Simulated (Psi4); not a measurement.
# MP2/cc-pVDZ run of C3H7N (azetidine)

What is the energy change on altering one bond length of C3H7N (azetidine) at MP2/cc-pVDZ? 

The calculation is run with Psi4 1.11.

## (1) The structure to begin with

C3H7N has 11 atoms, charge 0, and is taken as a singlet. SMILES: `C1CNC1`. Geometry: relaxed at PBE0-D4/def2-TZVP.

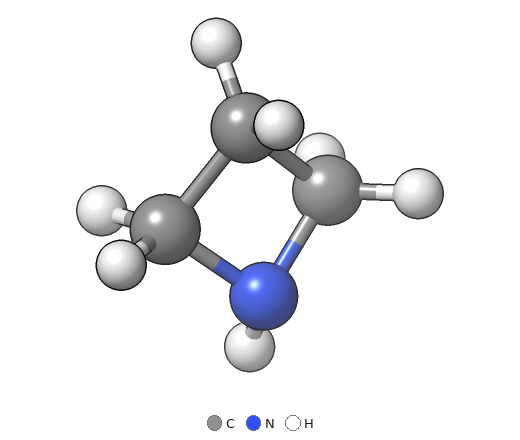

Viewed from a chosen angle; carbon grey, nitrogen blue, hydrogen white.

## (2) The energy at MP2/cc-pVDZ

Contents of calc.dat:

```
memory 2200 MB

molecule {
  0 1
  C     -1.31411555     0.89915059    -0.94102692
  C     -1.12312093    -0.62309940     1.52413971
  N      1.22437245    -1.75965628     0.55960460
  C      1.51658080     0.33134458    -1.25012942
  H     -2.45785339    -0.06120823    -2.35968211
  H     -1.88789309     2.87077744    -0.80865160
  H     -0.85084919     0.61520034     3.16848490
  H     -2.62885470    -1.97172134     1.94927139
  H      2.63664038    -1.96873557     1.83142807
  H      2.69089441     1.89579215    -0.55382204
  H      2.19416100    -0.22786318    -3.11961658
  units au
  symmetry c1
}

set {
  basis cc-pVDZ
  puream true
  e_convergence 1e-09
  d_convergence 1e-08
  scf_type pk
  num_frozen_docc 4
  mp2_type conv
}

energy_value, wavefunction = energy("mp2", return_wfn=True)
```

The run is started by

```bash
psi4 -n 1 calc.dat calc.out
```

calc.out:

```text
[...]
  Running in c1 symmetry.
[...]
  Nuclear repulsion =  129.351746502784465
[...]
  Multiplicity = 1
[...]
  Nalpha       = 16
  Nbeta        = 16
[...]
    Number of basis functions: 91
[...]
   @RHF iter   1:  -171.99290420352457   -2.10752e-01   4.35672e-03 DIIS/ADIIS
[...]
   @RHF iter  11:  -172.09288987274380   -1.08571e-11   7.46638e-09 DIIS
[...]
    Orbital Energies [Eh]
    ---------------------
    Doubly Occupied:
       1A    -15.534688     2A    -11.249373     3A    -11.249369
       4A    -11.223222     5A     -1.231850     6A     -0.969898
       7A     -0.908913     8A     -0.761590     9A     -0.688570
      10A     -0.652293    11A     -0.549499    12A     -0.527873
      13A     -0.514603    14A     -0.467943    15A     -0.451960
      16A     -0.366607
[...]
  @RHF Final Energy:  -172.09288987274380
   => Energetics <=
    Nuclear Repulsion Energy =            129.3517465027844651
    One-Electron Energy =                -488.1927655966166526
    Two-Electron Energy =                 186.7481292210883908
    Total Energy =                       -172.0928898727437968
[...]
 Multipole Moments:
 ------------------------------------------------------------------------------------
     Multipole            Electronic (a.u.)      Nuclear  (a.u.)        Total (a.u.)
 ------------------------------------------------------------------------------------
 L = 1.  Multiply by 2.5417464519 to convert [e a0] to [Debye]
 Dipole X            :          0.5676090           -0.5048609            0.0627481
 Dipole Y            :         -1.1084728            1.5592607            0.4507879
 Dipole Z            :          0.1587329            0.0560613            0.2147941
 Magnitude           :                                                    0.5032729
[...]
	SCS-MP2 Total Energy (a.u.)        :  -172.67892107429424
	SOS-MP2 Total Energy (a.u.)        :  -172.67694291235472
	SCSN-MP2 Total Energy (a.u.)       :  -172.34054995618044
[...]
	SOS-PI-MP2 Total Energy (a.u.)     :  -172.72187006924784
[...]
	MP2 Total Energy (a.u.)            :  -172.68287739817336
[...]
```

Run time: 7.2 s. Hardware: 1 thread of Intel Xeon 6975P-C (Granite Rapids), shared host; peak memory 0.47 GiB.

## (3) The distorted shape, same level

Contents of calc.py:

```python
import psi4

psi4.set_memory(2200000000)
psi4.set_num_threads(1)
psi4.core.set_output_file('output.dat', False)

mol = psi4.geometry("""
0 1
C     -0.575906     0.582836    -0.531708
C     -0.474836    -0.222704     0.772802
N      0.767404    -0.824144     0.262392
C      0.922034     0.282366    -0.695278
H     -1.181146     0.074636    -1.282428
H     -0.879536     1.626176    -0.461658
H     -0.330756     0.432576     1.642952
H     -1.391130    -1.043390     1.031510
H      1.514744    -0.934784     0.935412
H      1.543454     1.110236    -0.326808
H      1.280594    -0.013554    -1.684568
symmetry c1
""")

psi4.set_options({
    'basis': 'cc-pVDZ',
    'puream': True,
    'e_convergence': 1e-09,
    'd_convergence': 1e-08,
    'scf_type': 'pk',
    'num_frozen_docc': 4,
    'mp2_type': 'conv',
})

E = psi4.energy('mp2')
print(f'mp2 energy: {E:.10f} Eh')
for k, v in sorted(psi4.core.scalar_variables().items()):
    print(f'{k:45s} {v:18.10f}')
```

The run is started by

```bash
python calc.py
```

output.dat:

```text
[...]
  Running in c1 symmetry.
[...]
  Nuclear repulsion =  128.694824966498686
[...]
  Multiplicity = 1
[...]
  Nalpha       = 16
  Nbeta        = 16
[...]
    Number of basis functions: 91
[...]
   @RHF iter   1:  -171.97824260934610   -2.84245e-01   4.36870e-03 DIIS/ADIIS
[...]
   @RHF iter  11:  -172.07963901827085   -1.12266e-11   9.08564e-09 DIIS
[...]
    Orbital Energies [Eh]
    ---------------------
    Doubly Occupied:
       1A    -15.538361     2A    -11.267701     3A    -11.251807
       4A    -11.225905     5A     -1.234355     6A     -0.972063
       7A     -0.901225     8A     -0.757706     9A     -0.690913
      10A     -0.639297    11A     -0.548857    12A     -0.524210
      13A     -0.514170    14A     -0.470588    15A     -0.445494
      16A     -0.366061
[...]
  @RHF Final Energy:  -172.07963901827085
   => Energetics <=
    Nuclear Repulsion Energy =            128.6948249664986861
    One-Electron Energy =                -486.8514986148505272
    Two-Electron Energy =                 186.0770346300809877
    Total Energy =                       -172.0796390182708535
[...]
 Multipole Moments:
 ------------------------------------------------------------------------------------
     Multipole            Electronic (a.u.)      Nuclear  (a.u.)        Total (a.u.)
 ------------------------------------------------------------------------------------
 L = 1.  Multiply by 2.5417464519 to convert [e a0] to [Debye]
 Dipole X            :          0.7379777           -0.6030384            0.1349393
 Dipole Y            :         -0.9670612            1.4713271            0.5042659
 Dipole Z            :          0.0908307            0.0837807            0.1746114
 Magnitude           :                                                    0.5504379
[...]
	SCS-MP2 Total Energy (a.u.)        :  -172.66844217613797
	SOS-MP2 Total Energy (a.u.)        :  -172.62144351736046
	SCSN-MP2 Total Energy (a.u.)       :  -172.32779193661614
[...]
	SOS-PI-MP2 Total Energy (a.u.)     :  -172.71174426720870
[...]
	MP2 Total Energy (a.u.)            :  -172.67213874384473
[...]
```

Standard output:

```text
mp2 energy: -172.6721387438 Eh
CURRENT CORRELATION ENERGY                         -0.5924997256
CURRENT ENERGY                                   -172.6721387438
CURRENT REFERENCE ENERGY                         -172.0796390183
DD SOLVATION ENERGY                                 0.0000000000
HF KINETIC ENERGY                                 171.7866424277
HF POTENTIAL ENERGY                              -343.8662814460
HF TOTAL ENERGY                                  -172.0796390183
HF VIRIAL RATIO                                     2.0017055842
MP2 CORRELATION ENERGY                             -0.5924997256
MP2 DOUBLES ENERGY                                 -0.5924997256
MP2 OPPOSITE-SPIN CORRELATION ENERGY               -0.4515037492
MP2 SAME-SPIN CORRELATION ENERGY                   -0.1409959763
MP2 SINGLES ENERGY                                  0.0000000000
MP2 TOTAL ENERGY                                 -172.6721387438
NUCLEAR REPULSION ENERGY                          128.6948249665
ONE-ELECTRON ENERGY                              -486.8514986149
PCM POLARIZATION ENERGY                             0.0000000000
PE ENERGY                                           0.0000000000
SCF ITERATION ENERGY                             -172.0796390183
SCF ITERATIONS                                     11.0000000000
SCF TOTAL ENERGY                                 -172.0796390183
SCS(N)-MP2 CORRELATION ENERGY                      -0.2481529183
SCS(N)-MP2 TOTAL ENERGY                          -172.3277919366
SCS-MP2 CORRELATION ENERGY                         -0.5888031579
SCS-MP2 TOTAL ENERGY                             -172.6684421761
SCS-MP2-VDW CORRELATION ENERGY                     -0.6484227872
SCS-MP2-VDW TOTAL ENERGY                         -172.7280618055
SOS-MP2 CORRELATION ENERGY                         -0.5418044991
SOS-MP2 TOTAL ENERGY                             -172.6214435174
SOS-PI-MP2 CORRELATION ENERGY                      -0.6321052489
SOS-PI-MP2 TOTAL ENERGY                          -172.7117442672
TWO-ELECTRON ENERGY                               186.0770346301
```

It took 7.2 s on 1 thread of Intel Xeon 6975P-C (Granite Rapids), shared host; peak memory 0.47 GiB.

## (4) Outcome

At MP2/cc-pVDZ, 4 core orbitals frozen:

| quantity | value |
| --- | --- |
| first shape: total energy | -172.68288 Eh |
| first shape: HOMO energy (Hartree–Fock orbitals) | -9.98 eV |
| first shape: LUMO energy (Hartree–Fock orbitals) | 4.94 eV |
| first shape: HOMO–LUMO gap (Hartree–Fock orbitals) | 14.92 eV |
| first shape: correlation energy (4 core orbitals frozen) | -590.0 mEh |
| distorted shape: total energy | -172.67214 Eh |
| distorted shape: HOMO energy (Hartree–Fock orbitals) | -9.96 eV |
| distorted shape: LUMO energy (Hartree–Fock orbitals) | 4.86 eV |
| distorted shape: HOMO–LUMO gap (Hartree–Fock orbitals) | 14.82 eV |
| distorted shape: correlation energy (4 core orbitals frozen) | -592.5 mEh |
| energy change with the C2–H8 bond stretched from 1.093 to 1.257 Å | 0.292 eV |

With the C2–H8 bond stretched from 1.093 to 1.257 Å the energy rises by 0.29 eV (6.7 kcal/mol). The first shape isn't relaxed at this level, so the change isn't measured from a minimum.
